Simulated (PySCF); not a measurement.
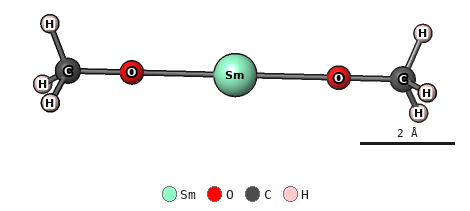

*The input geometry (ball-and-stick view, seen at a tilt). Sticks mark near contacts.*

# Run report: C₂H₆O₂Sm, single-point calculation

- system: C₂H₆O₂Sm (Sm(OCH3)2)
- method: RKS B3LYP, Sm lcecp-0-SVP with ECP52, O def2-SVP, C def2-SVP, H def2-SVP; non-relativistic Hamiltonian with a scalar-relativistic core potential; density fitting (PySCF 2.14.0)

Some settings of this run were made unusual or wrong on purpose.

**The input**
```python
mol = gto.M(atom='''
Sm     0.00000     0.00000    -0.00000
O      0.00000    -0.00000     2.23177
C      0.00000    -0.00000     3.61194
H     -0.99699     0.24163     4.04765
H      0.28923    -0.98423     4.04765
H      0.70775     0.74260     4.04765
O     -0.00000     0.00000    -2.23177
C     -0.00000     0.00000    -3.61194
H     -0.99699    -0.24162    -4.04765
H      0.28925     0.98423    -4.04765
H      0.70774    -0.74261    -4.04765''',
    basis={'Sm': 'lcecp-0-SVP', 'O': 'def2-SVP', 'C': 'def2-SVP', 'H': 'def2-SVP'},
    ecp={'Sm': 'lcecp-0-SVP'},
    charge=0, spin=0)
mf = dft.RKS(mol, xc='B3LYP')
mf.grids.atom_grid = (10, 14)  # f atoms: at least (60, 302), unpruned
mf = mf.density_fit()  # Sm AutoAux, O def2-universal-JKFIT, C def2-universal-JKFIT, H def2-universal-JKFIT
mf.conv_tol = 1e-08; mf.max_cycle = 55
mf.kernel(dm0)
```

The script is an equivalent of the set-up of the self-consistent field. The run itself was carried out by a driver, which started from the orbitals of the step before it where there was one and computed the further properties.

Run on 2 threads of Arm Neoverse V2, 24 GiB of memory available, shared host.

Launched with:
```bash
OMP_NUM_THREADS=2 python <driver script>
```

**Log**
```
init E= -266.524950571617
cycle= 1 E= -257.571083032347  delta_E= 8.95  |g|= 2.18  |ddm|= 5.11
  HOMO = -0.320171273218123  LUMO = -0.243545963499724  gap/eV = 2.08508
cycle= 2 E= -256.791022287422  delta_E= 0.78  |g|=  3.3  |ddm|= 5.73
  HOMO = -0.205435777477235  LUMO = -0.0222943608100543  gap/eV = 4.98353
cycle= 3 E= -259.214777034654  delta_E= -2.42  |g|= 0.528  |ddm|= 2.83
  HOMO = -0.189634240566795  LUMO = -0.0703990852871641  gap/eV = 3.24455
cycle= 4 E= -259.313807952463  delta_E= -0.099  |g|= 0.162  |ddm|= 0.813
  HOMO = -0.171299913325986  LUMO = -0.0658321849704393  gap/eV = 2.86992
cycle= 5 E= -259.31774049909  delta_E= -0.00393  |g|= 0.119  |ddm|= 0.235
  HOMO = -0.179339917083924  LUMO = -0.0672296100247074  gap/eV = 3.05068
cycle= 6 E= -259.32044743363  delta_E= -0.00271  |g|= 0.0138  |ddm|= 0.0889
  HOMO = -0.1816112682807  LUMO = -0.0684160071277695  gap/eV = 3.08020
cycle= 7 E= -259.320494499239  delta_E= -4.71e-05  |g|= 0.00546  |ddm|= 0.0233
  HOMO = -0.181923701643316  LUMO = -0.0680116345924624  gap/eV = 3.09971
cycle= 8 E= -259.320501027107  delta_E= -6.53e-06  |g|= 0.000471  |ddm|= 0.00521
  HOMO = -0.181965883405296  LUMO = -0.0680057433384889  gap/eV = 3.10101
cycle= 9 E= -259.320501084688  delta_E= -5.76e-08  |g|= 0.000146  |ddm|= 0.000607
  HOMO = -0.181970232165523  LUMO = -0.0680078249888716  gap/eV = 3.10108
cycle= 10 E= -259.32050108489  delta_E= -2.02e-10  |g|= 0.000147  |ddm|= 0.000247
  HOMO = -0.181971665077213  LUMO = -0.0680088087614266  gap/eV = 3.10109
cycle= 11 E= -259.32050108936  delta_E= -4.47e-09  |g|= 8.31e-06  |ddm|= 0.000131
  HOMO = -0.181970190977413  LUMO = -0.0680088740159839  gap/eV = 3.10105
```

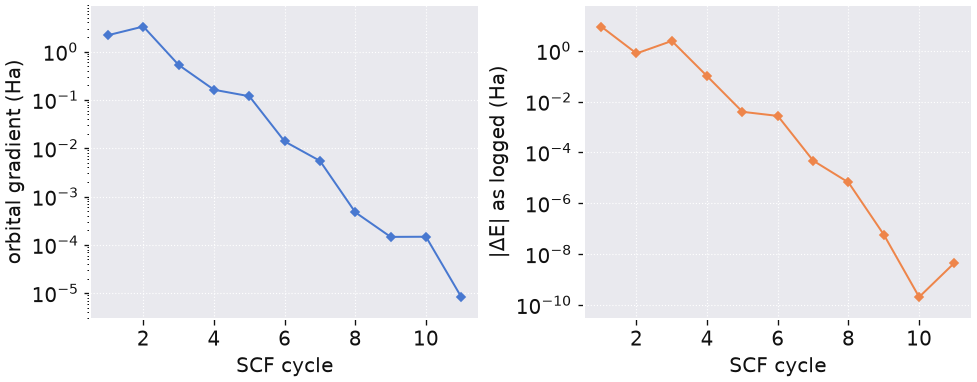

*Convergence of the self-consistent field: orbital gradient and size of the energy change against the SCF cycle.*

The residual falls almost steadily, with no more than small rises.

```
Extra cycle  E= -259.320501089332  delta_E= 2.83e-11  |g|= 1.48e-05  |ddm|= 2.23e-05
converged SCF energy = -259.320501089332
```

**Outcome**

- outcome: converged
- total energy: −259.320501 hartree
- HOMO: −4.95 eV
- LUMO: −1.85 eV
- largest force (length of the vector): 28.795 eV/Å
- dipole moment: 0.18 D
- wall time: 3.3 s (CPU time 6.6 s)
- peak memory: 3 GiB

Some settings of this run were drawn to be unusual or wrong. It converged; results that depend on the unusual settings are not reference values.
